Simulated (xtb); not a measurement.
# C$_{2}$H$_{4}$OSSi: frequency calculation (part 2 of 2)

C$_{2}$H$_{4}$OSSi, SMILES [SiH3]OC1=CS1; GFN2-xTB (xtb 6.7.1). The geometry was optimised with GFN2-xTB.

Geometry of the input (Å):
```
Si -0.7065  -0.6153  -1.4387
O  0.2842  -0.6429  -0.1088
C  0.4968  0.1984  0.8307
C  1.0684  0.5911  1.9132
S  -0.1225  1.8720  1.2818
H  -0.3189  0.5056  -2.2886
H  -0.3358  -1.9279  -1.9388
H  -2.0893  -0.4886  -0.9911
H  1.7235  0.5076  2.7403
```

**Log, continued**
```
     #   Z          covCN         q      C6AA      α(0)
     1  14 Si       3.605     0.524    97.445    18.956
     2   8 O        1.624    -0.301    19.041     5.890
     3   6 C        2.879     0.210    23.562     7.958
     4   6 C        2.873    -0.047    29.173     8.854
     5  16 S        1.932    -0.296   153.887    20.879
     6   1 H        0.919    -0.058     4.291     3.240
     7   1 H        0.921    -0.066     4.494     3.315
     8   1 H        0.919    -0.058     4.290     3.239
     9   1 H        0.927     0.092     1.857     2.131

 Mol. C6AA /au·bohr⁶  :       1959.657670
 Mol. C8AA /au·bohr⁸  :      72914.122008
 Mol. α(0) /au        :         74.461495

Wiberg/Mayer (AO) data.
largest (>0.10) Wiberg bond orders for each atom

 ---------------------------------------------------------------------------
     #   Z sym  total        # sym  WBO       # sym  WBO       # sym  WBO
 ---------------------------------------------------------------------------
     1  14 Si   3.701 --     2 O    0.936     8 H    0.900     6 H    0.900
                             7 H    0.898
     2   8 O    2.423 --     3 C    1.218     1 Si   0.936     4 C    0.117
     3   6 C    3.931 --     4 C    1.884     2 O    1.218     5 S    0.827
     4   6 C    3.925 --     3 C    1.884     9 H    0.957     5 S    0.896
                             2 O    0.117
     5  16 S    1.833 --     4 C    0.896     3 C    0.827
     6   1 H    0.997 --     1 Si   0.900
     7   1 H    0.996 --     1 Si   0.898
     8   1 H    0.997 --     1 Si   0.900
     9   1 H    0.991 --     4 C    0.957
 ---------------------------------------------------------------------------

Topologies differ in total number of bonds
Writing topology from bond orders to xtbtopo.mol

molecular dipole:
                 x           y           z       tot (Debye)
 q only:       -0.085      -0.940      -0.845
   full:        0.218      -1.140      -0.585       3.304
molecular quadrupole (traceless):
                xx          xy          yy          xz          yz          zz
Molecule has no symmetry elements
It seems to be the C1 point group
 q only:        1.870       1.767      -5.950       4.333      -1.956       4.080
  q+dip:        3.465       2.689      -8.137       4.409      -3.988       4.673
   full:        2.956       2.533      -8.037       5.112      -3.259       5.081

           -------------------------------------------------
          |               Frequency Printout                |
           -------------------------------------------------
 projected vibrational frequencies (cm⁻¹)
eigval :       -0.00    -0.00    -0.00     0.00     0.00     0.00
eigval :       27.33   100.50   107.82   349.77   362.98   439.73
eigval :      500.66   591.00   626.11   680.70   711.57   731.00
eigval :      782.24   803.58   810.93  1145.33  1946.06  2297.18
eigval :     2315.12  2369.11  3259.84
 reduced masses (amu)
   1: 17.18   2: 20.48   3: 22.53   4: 22.87   5: 23.60   6: 27.15   7:  6.57   8: 24.32
   9:  9.86  10: 17.91  11: 11.24  12: 13.95  13:  4.36  14:  3.63  15:  6.93  16: 18.48
  17: 16.73  18:  2.49  19:  2.37  20:  2.73  21:  3.48  22: 14.28  23: 11.83  24:  2.16
  25:  1.55  26:  1.84  27:  2.09
 IR intensities (km·mol⁻¹)
   1:  1.92   2:  0.26   3:  0.44   4:  0.60   5:  0.68   6:  1.10   7:  4.09   8:  3.28
   9:  0.84  10:  2.50  11: 26.14  12: 31.65  13: 19.39  14: 55.40  15: 52.07  16: 41.28
  17: 81.46  18:207.91  19:202.99  20: 31.26  21:360.08  22:413.31  23:304.93  24:302.98
  25:109.33  26:225.16  27: 21.40
 Raman intensities (Ä⁴*amu⁻¹)
   1:  0.00   2:  0.00   3:  0.00   4:  0.00   5:  0.00   6:  0.00   7:  0.00   8:  0.00
   9:  0.00  10:  0.00  11:  0.00  12:  0.00  13:  0.00  14:  0.00  15:  0.00  16:  0.00
  17:  0.00  18:  0.00  19:  0.00  20:  0.00  21:  0.00  22:  0.00  23:  0.00  24:  0.00
  25:  0.00  26:  0.00  27:  0.00
 output can be read by thermo (or use thermo option).
 writing <g98.out> molden fake output.
 recommended (thermochemical) frequency scaling factor: 1.0
           -------------------------------------------------
          |             Thermodynamic Functions             |
           -------------------------------------------------

c1  symmetry found (for desy threshold:  0.10E-01) used in thermo

          ...................................................
          :                      SETUP                      :
          :.................................................:
          :  # frequencies                          21      :
          :  # imaginary freq.                       0      :
          :  linear?                             false      :
          :  only rotor calc.                    false      :
          :  symmetry                               c1      :
          :  rotational number                       1      :
          :  scaling factor                  1.0000000      :
          :  rotor cutoff                   50.0000000 cm⁻¹ :
          :  imag. cutoff                  -20.0000000 cm⁻¹ :
          :.................................................:

    mode    ω/cm⁻¹     T·S(HO)/kcal·mol⁻¹    T·S(FR)/kcal·mol⁻¹   T·S(vib)
   ------------------------------------------------------------------------
       1     27.33    -1.79326 (  8.19%)    -1.23471 ( 91.81%)    -1.28047
       2    100.50    -1.02702 ( 94.23%)    -0.84952 (  5.77%)    -1.01677
       3    107.82    -0.98624 ( 95.58%)    -0.82871 (  4.42%)    -0.97927
   ------------------------------------------------------------------------

   temp. (K)  partition function   enthalpy   heat capacity  entropy
                                   cal/mol     cal/K/mol   cal/K/mol   J/K/mol
 298.15  VIB   127.                 2786.717     17.325     17.197
         ROT  0.180E+06              888.752      2.981     27.030
         INT  0.229E+08             3675.470     20.306     44.227
         TR   0.103E+28             1481.254      4.968     39.823
         TOT                        5156.7235    25.2739    84.0493   351.6625

       T/K    H(0)-H(T)+PV         H(T)/Eh          T*S/Eh         G(T)/Eh
   ------------------------------------------------------------------------
    298.15    0.821776E-02    0.559648E-01    0.399346E-01    0.160303E-01
   ------------------------------------------------------------------------

         :::::::::::::::::::::::::::::::::::::::::::::::::::::
         ::                  THERMODYNAMIC                  ::
         :::::::::::::::::::::::::::::::::::::::::::::::::::::
         :: total free energy         -15.313977006709 Eh   ::
         ::.................................................::
         :: total energy              -15.330007277841 Eh   ::
         :: zero point energy           0.047747065057 Eh   ::
         :: G(RRHO) w/o ZPVE           -0.031716793924 Eh   ::
         :: G(RRHO) contrib.            0.016030271132 Eh   ::
         :::::::::::::::::::::::::::::::::::::::::::::::::::::

           -------------------------------------------------
          | TOTAL ENERGY              -15.330007277841 Eh   |
          | TOTAL ENTHALPY            -15.274042450767 Eh   |
          | TOTAL FREE ENERGY         -15.313977006709 Eh   |
          | GRADIENT NORM               0.000097909902 Eh/α |
          | HOMO-LUMO GAP               2.855279825759 eV   |
           -------------------------------------------------

------------------------------------------------------------------------
------------------------------------------------------------------------
 total:
 *  cpu-time:     0 d,  0 h,  0 min,  0.745 sec
 * ratio c/w:     0.975 speedup
 SCF:
 *  cpu-time:     0 d,  0 h,  0 min,  0.014 sec
 * ratio c/w:     0.977 speedup
 analytical hessian:
 *  cpu-time:     0 d,  0 h,  0 min,  0.713 sec
 * ratio c/w:     0.975 speedup
```

**File vibspectrum**
```
$vibrational spectrum
#  mode     symmetry     wave number   IR intensity    selection rules
#                         cm**(-1)      (km*mol⁻¹)        IR
     1                      -0.00         0.00000          -
     2                      -0.00         0.00000          -
     3                      -0.00         0.00000          -
     4                       0.00         0.00000          -
     5                       0.00         0.00000          -
     6                       0.00         0.00000          -
     7        a             27.33         4.08662         YES
     8        a            100.50         3.28381         YES
     9        a            107.82         0.83801         YES
    10        a            349.77         2.49988         YES
    11        a            362.98        26.13931         YES
    12        a            439.73        31.65156         YES
    13        a            500.66        19.39130         YES
    14        a            591.00        55.39997         YES
    15        a            626.11        52.06580         YES
    16        a            680.70        41.28390         YES
    17        a            711.57        81.46102         YES
    18        a            731.00       207.91128         YES
    19        a            782.24       202.98912         YES
    20        a            803.58        31.26222         YES
    21        a            810.93       360.07689         YES
    22        a           1145.33       413.31465         YES
    23        a           1946.06       304.93085         YES
    24        a           2297.18       302.97941         YES
    25        a           2315.12       109.33444         YES
    26        a           2369.11       225.15779         YES
    27        a           3259.84        21.39979         YES
$end
```

**Standard error**
```
normal termination of xtb
```

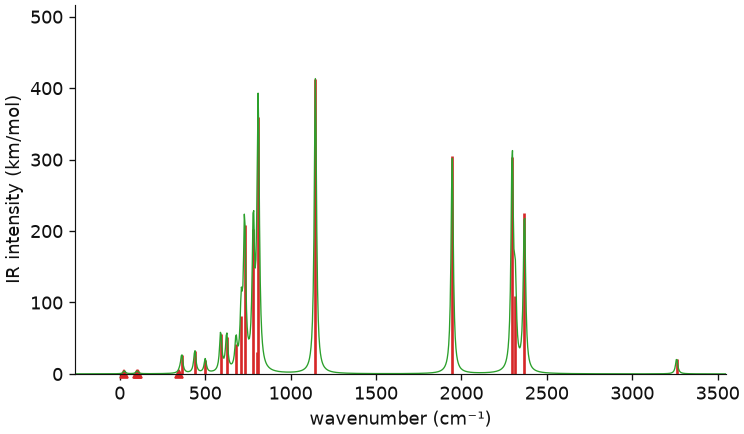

Figure 1. Harmonic infrared spectrum, unscaled: sticks (degenerate modes added up, dark ones marked on the axis) with a Lorentzian envelope of 16 cm⁻¹ full width, scaled to the tallest stick. 21 modes from 27 to 3260 cm⁻¹, none imaginary. The strongest line is at 1145 cm⁻¹ (413 km/mol).

**Key numbers**

```csv
quantity,value
outcome,converged
electrons treated,28
total energy,−15.330007 hartree
dispersion energy,−0.006234 hartree
basis functions,36
HOMO,−9.18 eV
LUMO,−6.33 eV
zero-point energy,0.047747 hartree
dipole moment,3.30 D
"wavenumbers, lowest and highest",27 and 3260 cm⁻¹
wall time,0.81 s
peak memory,0.071 GiB
```

Settings noted for this run: method = gfn2-xtb; task = frequencies; x = {"symmetry_threshold": 0.01}; geo = {"prev": "A"}.

Hardware: one thread of Intel Xeon at 2.5 GHz (Skylake/Cascade Lake). The host was shared with other jobs.
